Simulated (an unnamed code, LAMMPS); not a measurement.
# A frame of liquid (Na,Li)Cl from 1000 K, run at 300 K (140 atoms): a short ab initio trajectory, part 2 of 2

How do the atoms of a frame of liquid (Na,Li)Cl from 1000 K, run at 300 K (140 atoms) move, and what local order do they keep?

unnamed code; Kohn-Sham DFT, LDA, PAW (set soft_2), plane waves.

The cell: 41 Na, 29 Li and 70 Cl. The network of bonds at the start is that of the classical potential that made the cell. The cell was made at 1000 K but the dynamics is set to 300 K: the trajectory isn't one at 1000 K. The ion parameters were fitted for water, not for melts. The Brillouin zone is sampled at Γ only, in a cell whose shortest periodic width is 16 Å.

So far: The starting structure; Making the structure; Dynamics started at 300 K.

### 3. Dynamics started at 300 K (continued)

Rows from the run:

```
time (fs)  T (K)  potential (meV/atom)  conserved (meV/atom)
      0.0    300                   0.0                  0.00
      6.0    305                  -0.6                  0.00
     13.0    319                  -2.5                  0.00
     19.0    336                  -4.7                  0.00
     26.0    355                  -7.2                  0.00
     32.0    369                  -9.1                  0.00
     39.0    385                 -11.4                  0.00
     45.0    403                 -14.1                  0.00
     52.0    428                 -18.0                  0.00
     58.0    450                 -21.6                  0.00
     65.0    470                 -25.3                 -0.01
     71.0    478                 -27.7                 -0.01
     78.0    475                 -29.0                 -0.01
     84.0    468                 -29.4                  0.00
     91.0    464                 -30.6                  0.00
     97.0    469                 -32.5                  0.00
```

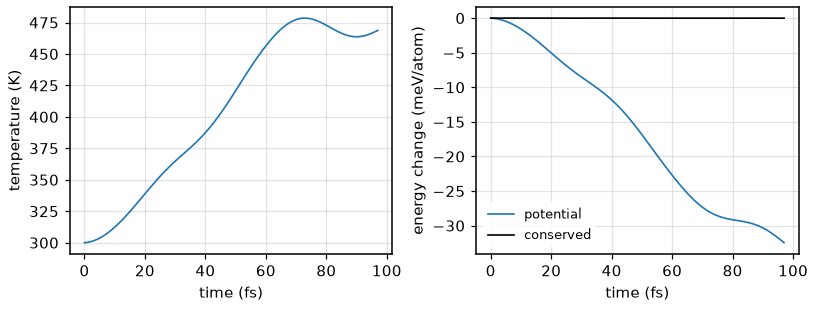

Temperature and energies against time.

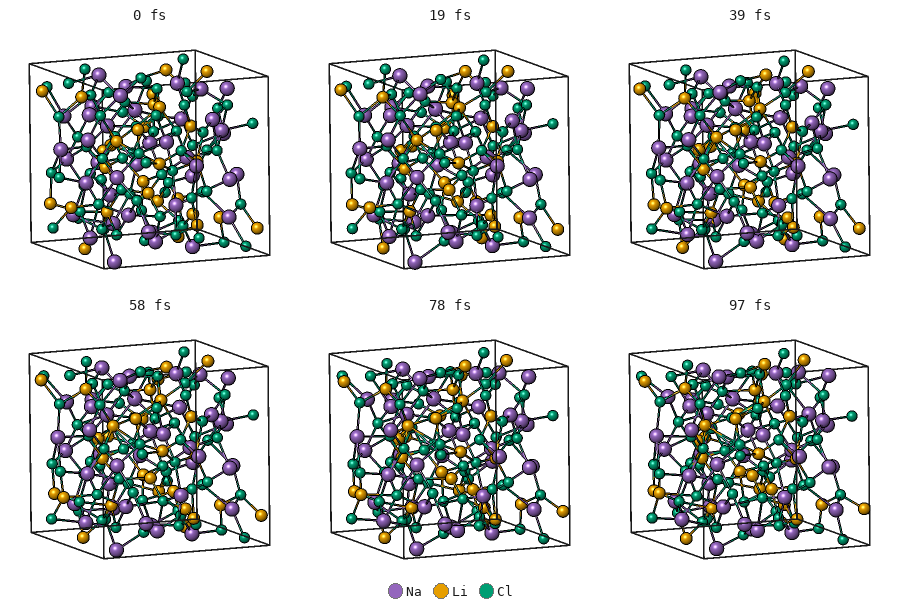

6 frames of the run. Bonds to atoms that aren't drawn are left out.

Mean square displacement from the first frame to the last: Na 0.30 Å², Li 0.44 Å², Cl 0.19 Å².

Mean square displacement against time lag:

```
time lag (fs)  Cl (Å²)  Li (Å²)  Na (Å²)
          1.0   2.9e-5   1.4e-4   4.4e-5
          7.0  0.00140  0.00702  0.00217
         11.0  0.00345   0.0172  0.00536
         17.0  0.00819   0.0401   0.0128
         23.0   0.0148   0.0707   0.0232
         27.0   0.0203   0.0942   0.0318
         33.0   0.0298    0.132   0.0470
         39.0   0.0408    0.171   0.0647
         43.0   0.0488    0.197   0.0777
         49.0   0.0619    0.233   0.0990
```

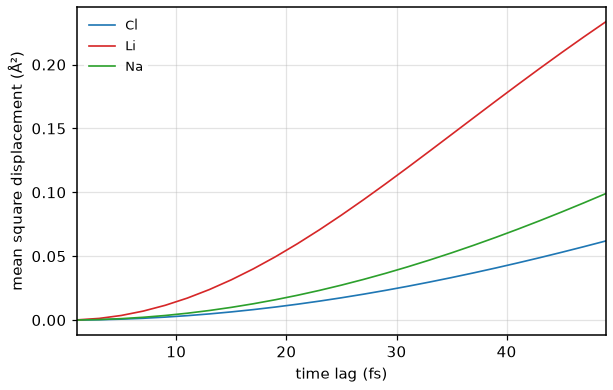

Mean square displacement, plotted against time lag.

Over the second half of 97 fs the temperature averages 462 K, rising from about 437 to 465 K (means over the first and last quarter of that half). The conserved energy stays within 0.0060 meV/atom, peak to peak. From first frame to last Li has the largest mean square displacement, 0.44 Å² at the end; the farthest move is 1.20 Å. The mean temperature of 462 K lies well off the 300 K of the input, so the thermostat hasn't yet brought the run to equilibrium. The run spans 0.10 ps, too short for its means to be equilibrium values.

### 4. Local order late in the run

The g(r) is a mean over the second half; what follows it is taken at the last frame.

Density 1.61 g/cm³, 26.66 Å³ an atom.

Mean of 14 frames. Pair distribution functions g(r), in bins of 0.2 Å:

```
r (Å)  total  Cl-Cl  Cl-Na  Cl-Li  Na-Na  Na-Li  Li-Li
 2.00   0.02   0.00   0.00   0.09   0.00   0.00   0.00
 2.20   0.69   0.00   0.00   3.32   0.00   0.00   0.00
 2.40   1.10   0.00   0.34   4.85   0.00   0.00   0.00
 2.60   1.38   0.00   2.77   2.76   0.00   0.00   0.00
 2.80   1.64   0.00   4.56   1.44   0.00   0.00   0.15
 3.00   0.97   0.00   2.23   1.07   0.00   0.44   0.95
 3.20   0.73   0.12   1.32   0.59   0.00   1.05   1.42
 3.40   0.84   1.00   0.96   0.39   0.34   1.19   1.39
 3.60   1.05   1.64   0.53   0.43   1.33   1.75   1.64
 3.80   1.32   2.38   0.60   0.40   1.88   1.94   1.73
 4.00   1.14   2.14   0.42   0.47   1.32   1.73   1.33
 4.20   1.10   1.91   0.44   0.64   1.41   1.47   1.35
 4.40   0.97   1.21   0.50   0.68   1.85   1.43   1.24
 4.60   0.90   1.16   0.59   0.58   1.61   1.16   0.82
 4.80   0.98   1.04   0.66   1.06   1.36   1.33   0.63
 5.00   0.85   0.72   0.75   0.89   1.20   1.09   0.76
 5.20   0.86   0.93   0.83   0.81   0.79   0.87   1.02
 5.40   1.01   0.93   0.90   1.47   0.94   0.86   0.67
 5.60   1.08   0.91   1.31   1.44   0.58   0.71   0.65
 5.80   1.05   0.67   1.49   1.34   0.73   0.62   0.82
 6.00   1.03   0.51   1.41   1.38   0.92   0.68   1.00
 6.20   0.98   0.55   1.36   1.23   0.69   0.81   0.65
 6.40   1.03   0.75   1.42   1.10   0.85   0.81   0.73
 6.60   1.02   0.85   1.23   1.06   0.90   0.91   0.94
 6.80   0.97   1.04   1.11   0.82   0.74   0.98   0.84
 7.00   1.01   1.20   0.94   0.81   0.84   1.10   1.39
 7.20   1.02   1.19   0.86   0.93   0.90   1.14   1.62
 7.40   0.99   1.29   0.74   0.81   1.20   1.06   1.25
```

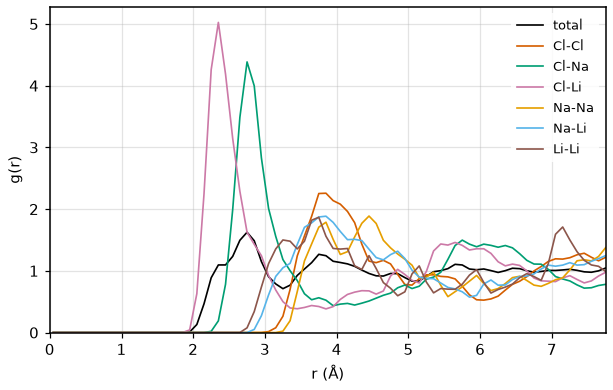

Pair distribution functions, lightly smoothed.

Bonds by pair of elements; cutoffs follow the first minimum of g(r), held within bounds set by covalent radii, and pairs that aren't listed don't count as bonded:

```
pair A-B  cutoff (Å)  bonds  mean length (Å)  spread (Å)  shortest (Å)  B about A  A about B
   Cl-Na        3.56    197             2.90       0.263          2.42       2.81       4.80
   Cl-Li        3.06    112             2.50       0.239          2.07        1.6       3.86
```

The cutoff for Cl-Li falls short of the minimum of g(r), so counts run low and odd coordinations can be artefacts.

How many atoms have how many bonded neighbours:

```
element  mean  3   4   5  6
     Cl  4.41  5  33  30  2
     Li  3.86  8  17   4  0
     Na  4.80  3   8  24  6
```

Bond angles (no mean is given where the spread exceeds 20°):

```
   angle  count  mean (°)  spread (°)
Cl-Na-Cl    387         -           -
Li-Cl-Na    275         -           -
Na-Cl-Na    209         -           -
Cl-Li-Cl    166         -           -
Li-Cl-Li     59         -           -
```

Bond length by coordination (bonds to H left out):

```
element  coordination  atoms  mean bond length (Å)
     Cl             3      5                  2.58
     Cl             4     33                  2.70
     Cl             5     30                  2.82
     Cl             6      2                  2.80
     Li             3      8                  2.37
     Li             4     17                  2.50
     Li             5      4                  2.65
     Na             3      3                  2.79
     Na             4      8                  2.81
     Na             5     24                  2.91
     Na             6      6                  3.01
```

First main peaks of g(r), for some of the pairs, lie near 3.8 Å (Cl-Cl), 2.8 Å (Cl-Na), 2.3 Å (Cl-Li) and 3.7 Å (Na-Li).

### 5. Single point at the last frame

The last frame is solved once more, with the analyses that the dynamics left out.

Contents of input.yaml:

```yaml
crystal:
  lattice:
    - [15.5115, 0.0, 0.0]
    - [0.0, 15.5115, 0.0]
    - [0.0, 0.0, 15.5115]
  atoms:
    - { symbol: Na, position: [0.91829, 0.98213, 0.36293] }
    - { symbol: Na, position: [0.77184, 0.45742, 0.14213] }
    - { symbol: Na, position: [0.63896, 0.0469, 0.5153] }
    - { symbol: Na, position: [0.60893, 0.29186, 0.70004] }
    - { symbol: Na, position: [0.55787, 0.0743, 0.23432] }
    - { symbol: Na, position: [0.30483, 0.17412, 0.23652] }
    - { symbol: Na, position: [0.53794, 0.24198, 0.95779] }
    - { symbol: Na, position: [0.44743, 0.77545, 0.91865] }
    - { symbol: Na, position: [0.49453, 0.48881, 0.60962] }
    - { symbol: Na, position: [0.21463, 0.02993, 0.85518] }
    - { symbol: Na, position: [0.68767, 0.0933, 0.79885] }
    - { symbol: Na, position: [0.25455, 0.40097, 0.09923] }
    - { symbol: Na, position: [0.79433, 0.26318, 0.32772] }
    - { symbol: Na, position: [0.09986, 0.12068, 0.03299] }
    - { symbol: Na, position: [0.92132, 0.50384, 0.84395] }
    - { symbol: Na, position: [0.63919, 0.42874, 0.8908] }
    - { symbol: Na, position: [0.68145, 0.66123, 0.54153] }
    - { symbol: Na, position: [0.19282, 0.61596, 0.0718] }
    - { symbol: Na, position: [0.98122, 0.3619, 0.54874] }
    - { symbol: Na, position: [0.26996, 0.36093, 0.50997] }
    - { symbol: Na, position: [0.41962, 0.17219, 0.51149] }
    - { symbol: Na, position: [0.42343, 0.10938, 0.78344] }
    - { symbol: Na, position: [0.23953, 0.90348, 0.17044] }
    - { symbol: Na, position: [0.37876, 0.9236, 0.3877] }
    - { symbol: Na, position: [0.12282, 0.81618, 0.94582] }
    - { symbol: Na, position: [0.29067, 0.31043, 0.82767] }
    - { symbol: Na, position: [0.70127, 0.79596, 0.1801] }
    - { symbol: Na, position: [0.15482, 0.1032, 0.39142] }
    - { symbol: Na, position: [0.91527, 0.12147, 0.54362] }
    - { symbol: Na, position: [0.41711, 0.71825, 0.49093] }
    - { symbol: Na, position: [0.90932, 0.48323, 0.35807] }
    - { symbol: Na, position: [0.82323, 0.22892, 0.08184] }
    [... 102 atom lines left out ...]
    - { symbol: Cl, position: [0.77199, 0.57011, 0.88229] }
    - { symbol: Cl, position: [0.68833, 0.23048, 0.56414] }
    - { symbol: Cl, position: [0.93799, 0.09995, 0.08242] }
    - { symbol: Cl, position: [0.87947, 0.92326, 0.19157] }
    - { symbol: Cl, position: [0.05781, 0.42541, 0.41611] }
    - { symbol: Cl, position: [0.62006, 0.77765, 0.82328] }
kpoints:
  mp_grid: { grid: [1, 1, 1] }
hamiltonian:
  xc: lda
scf:
  occupations: { method: fixed }
output:
  forces: true
  stress: true
  populations: true
  dos:
    method: { smearing: { sigma: 0.15 } }
    de: 0.1
    projected: { site_lists: { Cl: [Cl], Li: [Li], Na: [Na] } }
  eigenvalues: true
  write_density: true
  write_potential: true
  volumetric_format: npy
```

Started as:

```console
$ dft run input.yaml --threads 8 --pin off --max-ram 15872MiB --backend cpu --events-out ev --progress --plain --runs-dir out
```

Numbers of over 12 decimals in the logs are rounded to 6 here.

What it wrote:

```text
[...]
Crystal: 140 atoms, lattice volume = 3732.170 Å³
Basis set: ecut = 420 eV, 72743 PW (Γ)
Bands: 613, of which v1, the nominal top of the filled ones, is band 473 counted from 1 (472 counted from 0)
Symmetry: 1 space group operations
[...]
k-points: 1
[...]
SCF iter   1: F=—  HF=-139291.177383 eV  |F-HF|=—  |Δ(HF+E_count)|=         —  Δρ=6.14e-3  dr2=1.22e0  ethr=1.77e-3  ⟨swp⟩=6.0  Hψ=1934  notcnv=0  defer=136
[...]
SCF iter   8: F=-139290.564132 eV  HF=-139290.564132 eV  |F-HF|=1.83e-8  |Δ(HF+E_count)|=   1.94e-7  Δρ=9.21e-7  dr2=4.37e-8  ethr=1.06e-11  ⟨swp⟩=22.0  Hψ=5169  notcnv=0
SCF 1 converged in 8 iterations: F = -139290.564132 eV  dr2 = 4.37e-8
[...]
SCF converged after 8 iterations
Free energy (F): -139290.564132 eV
[...]
Internal energy: -139290.564132 eV  (E = F + TS)
E sigma→0 (E₀):  -139290.564132 eV
Fermi energy:    -0.039126 eV
[...]
--- Forces (eV/Å), atoms counted from 1 ---
  atom   1  Na     0.31169804    -0.27556228     0.17420694
  atom   2  Na     0.00262834     0.15089477    -0.06489823
  atom   3  Na    -0.16981465     0.21900658     0.44809998
  atom   4  Na    -0.09807892    -0.01894852     0.16458222
  atom   5  Na    -0.22973510     0.01264399    -0.04702774
  atom   6  Na     0.24254940    -0.10126846    -0.12408721
  atom   7  Na     0.19352382    -0.39449712     0.38832634
  atom   8  Na    -0.17075164    -0.01098419    -0.26041696
  atom   9  Na     0.17837724     0.14270210     0.09650178
  atom  10  Na     0.04603179    -0.32636424     0.03295956
  atom  11  Na     0.05249645    -0.30273689    -0.07555127
  atom  12  Na     0.29069129     0.16675067     0.19228262
  atom  13  Na     0.02111390     0.07999176    -0.06452992
  atom  14  Na     0.06533583     0.02035378    -0.55918710
[...]
atom 139  Cl     0.28097451     0.16743207     0.01031762
  atom 140  Cl     0.08334078     0.09938523     0.36069784
  max |Σ_I F_I| component: 4.85e-5 eV/Å
--- Stress (GPa, compression-positive) ---
       -2.338055      -0.138780      -0.178249
       -0.138779      -2.190375      -0.078339
       -0.178249      -0.078339      -2.368524
  P = ⅓ Tr σ = -2.2990 GPa (-22.990 kbar)
--- Band table (eV) ---
[...]
--- Löwdin populations: 140 sites ---
  site symbol       q [e]
     0     Na      8.3171
     1     Na      8.2685
     2     Na      8.2983
[...]
139     Cl      7.6468
  spilling = 0.004134 (of n_electrons = 946.000000)
```

Wall time 15 s (8 threads of AMD EPYC 9R45, shared host); peak memory 5.2 GiB.

Read from the output:

```yaml
free_energy: -139290.5641 eV
free_energy_per_atom: -994.9326 eV/atom
scf_cycles: 8
pressure: -2.299 GPa
r_m_s_force_component: 0.2503 eV/Å
longest_force: 1.071 eV/Å
fermi_energy: -0.03913 eV
spacing_of_highest_filled_and_lowest_empty_level: 3.366 eV
spilling_of_the_projection: 0.004134
```

Length of the force by element:

```
element  coordination  atoms  mean length of the force (eV/Å)  spread   least   most
     Cl           all     70                            0.386   0.188  0.0168  0.980
     Li           all     29                            0.439   0.207   0.134  0.889
     Na           all     41                            0.353   0.189  0.0829   1.07
```

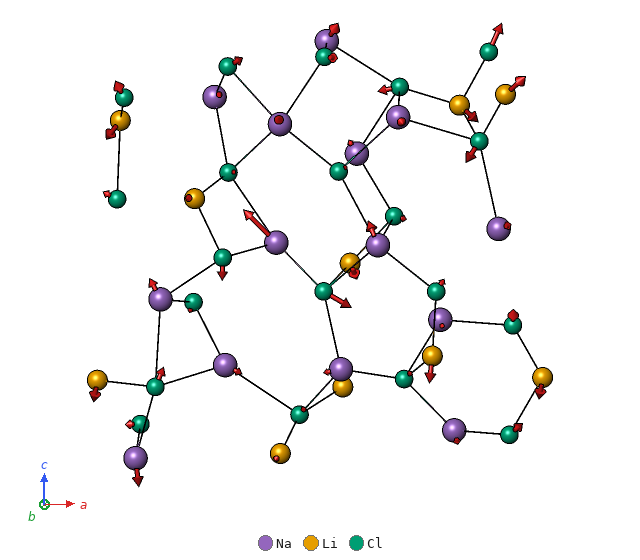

Forces as arrows; the longest in the cell is 1.07 eV/Å. Drawn is a slice 4 Å thick, seen along the normal of the ac plane.

Löwdin charges by element (they lack the spilled electrons, 0.028 e an atom on average):

```
element  coordination  atoms  mean charge (e)  spread   least    most
     Cl           all     70           -0.650  0.0114  -0.681  -0.626
     Li           all     29            0.695  0.0102   0.678   0.724
     Na           all     41            0.714  0.0143   0.683   0.753
```

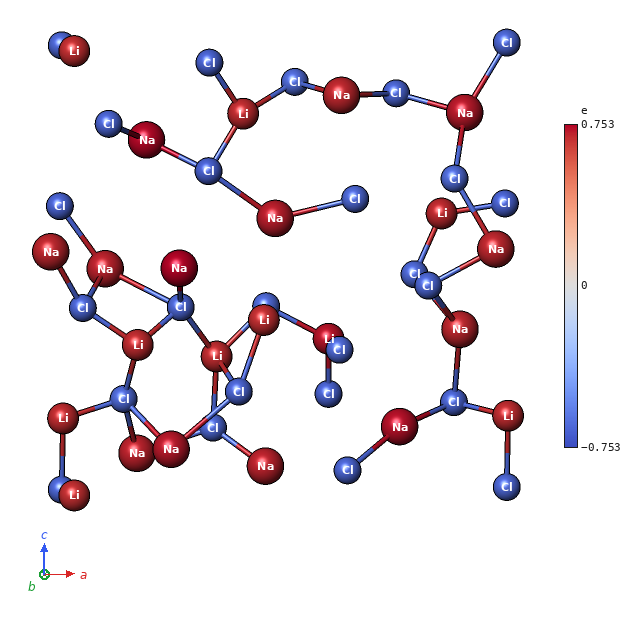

Atoms coloured by Löwdin charge. Drawn is a slice 4 Å thick, seen along the normal of the ac plane. Bonds to atoms that aren't drawn are left out.

Density of states as counts of states in windows of 1 eV (from the Fermi level), total and the larger projections:

```
from (eV)  to (eV)  total   Cl p  Na s
      -10       -4    0.0    0.0   0.0
       -4       -3    6.9    6.3   0.3
       -3       -2  110.0  101.3   3.9
       -2       -1  194.4  187.3   3.1
       -1        0  107.1  105.2   0.7
        0        1    1.6    1.6   0.0
        1        3    0.0    0.0   0.0
        3        4    2.1    0.0   1.2
        4        5   17.9    1.8  10.3
```

With fixed occupations the program's Fermi level is the highest filled level; weight inside the gap is the broadening of levels at its edges.

Between -26 and -10 eV lie 386 more states.

The stored curve holds about 806 of the 946 electrons; the rest, give or take the few that broadening carries across the Fermi level, lie in deeper levels below its range.

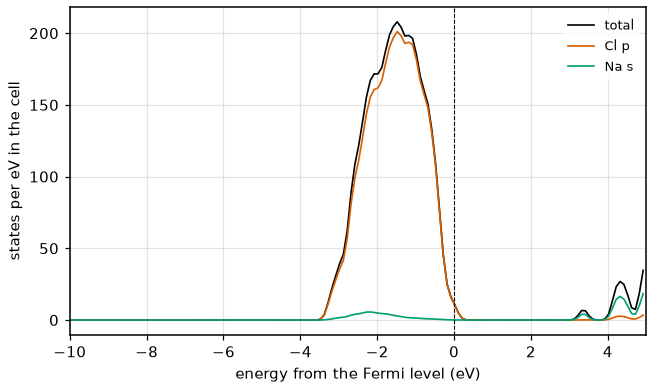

Total and projected density of states, with the broadening of the input.

The levels nearest the highest filled one (over half full), pooled over k-points and spins:

```
level less the highest filled one (eV)  occupation
                                -0.382           2
                                -0.340           2
                                -0.296           2
                                -0.256           2
                                -0.131           2
                                     0           2
                                  3.37           0
                                  4.18           0
                                  4.23           0
                                  4.30           0
                                  4.39           0
                                  4.43           0
```

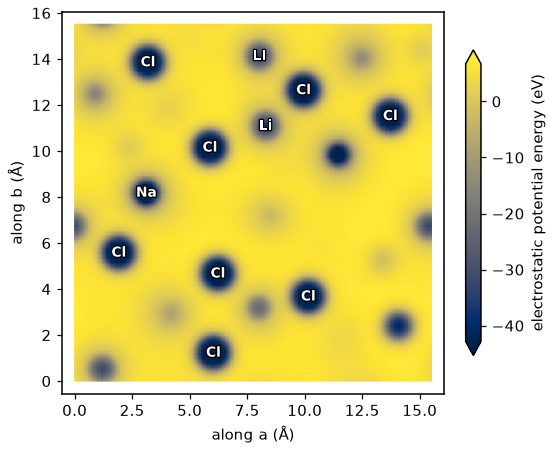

Electrostatic potential energy in the ab plane at fractional z = 0.192, with atoms of Na and Li and Cl within 0.2 Å of it. With pseudopotentials it is smooth inside the atoms' cores, unlike the true potential. The map starts off the cell's origin, so that atoms lie inside it.

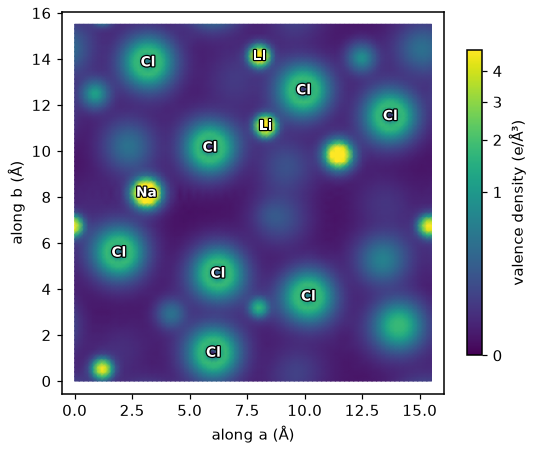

Valence density in the ab plane at fractional z = 0.192, with atoms of Na and Li and Cl within 0.2 Å of it. It is the smooth field of the valence electrons, not physical close to the nuclei. The map starts off the cell's origin, so that atoms lie inside it. The colour scale is stretched toward low values.

Mean Löwdin charges: Cl -0.65, Li +0.70, Na +0.71 e (they miss 0.41 % of the electrons, so they add up to more than the cell's charge). The largest share in the top eV of filled states is Cl p (99 % of the projected weight), and in the lowest eV of empty states Na s (64 % of the projected weight).

Local excerpt of 10 atoms (numbers count through the whole input) about Na21, which bears the longest force; x, y, z are measured from there.

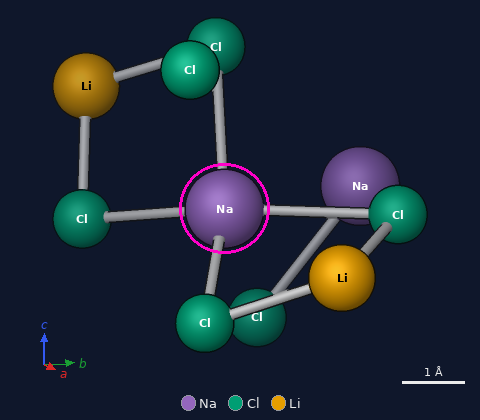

The atoms of the table, within 3.8 Å (arrows a, b, c point along x, y, z); some may hide others; the central atom is ringed.

```
 atom      x      y      z  distance (Å)  bonds  Löwdin charge (e)     Fx     Fy  Fz (eV/Å)
 Na21   0.00   0.00   0.00          0.00      5               0.71  -0.75   0.01       0.76
Cl122   1.60  -0.78  -1.64          2.42      4              -0.65   0.61  -0.10      -0.36
 Cl95  -2.00  -1.84  -0.35          2.74      4              -0.66  -0.01  -0.05      -0.45
 Cl85   0.96   2.65  -0.07          2.82      5              -0.64  -0.34  -0.11       0.21
 Cl72  -1.65   0.31   2.43          2.95      4              -0.66   0.06   0.07       0.00
 Li66   2.66   1.24  -0.84          3.05      4               0.69   0.16   0.32      -0.35
Cl112   2.09  -1.16   2.57          3.51      5              -0.66   0.08   0.04       0.04
 Li45  -2.95  -1.51   1.68          3.72      3               0.69  -0.10   0.20      -0.01
 Na20  -2.32   2.93  -0.02          3.74      3               0.75   0.03  -0.44       0.19
 Cl75  -2.79   1.32  -2.18          3.78      4              -0.66  -0.04   0.04      -0.12
```

The column of bonds counts only the pairs Cl-Na within 3.56 Å, Cl-Li within 3.06 Å; other neighbours, such as metal atoms beside each other in a compound, aren't counted, and periodic images can show an atom twice.

### 6. Results

```
mean temperature, second half                                : 462.1 K
temperature swing, second half                               : 16.1 K
slope of the conserved energy against time, by least squares : -0.0446 meV/atom/ps
free energy per atom                                         : -994.9326 eV/atom
pressure                                                     : -2.299 GPa
r.m.s. force component                                       : 0.2503 eV/Å
gap (highest filled to lowest empty level)             : 3.366 eV
wall time of the 2 DFT runs                                  : 8.3 min
```

**Reading.** Over the second half of 97 fs the temperature averages 462 K, rising from about 437 to 465 K (means over the first and last quarter of that half). The conserved energy stays within 0.0060 meV/atom, peak to peak. The mean temperature of 462 K lies well off the 300 K of the input, so the thermostat hasn't yet brought the run to equilibrium. The run spans 0.10 ps, too short for its means to be equilibrium values. Between filled and empty levels lie 3.37 eV (at Γ alone); a local or semilocal functional tends to put such gaps too low. In a disordered cell it changes from sample to sample and from frame to frame.

What to keep in mind: The pressure of -2.3 GPa is that of one thermal frame at a volume set beforehand, without the kinetic term.

[Logs are printed without paths, hosts, clocks, repeated set-up lines and the standing remarks that a program may print on its own settings, such as how far it seeks lower states.]

[Hosts, paths, dates, database ids (printed as entryN), source tags and the programs' standing remarks are cut or masked in the printed files.]
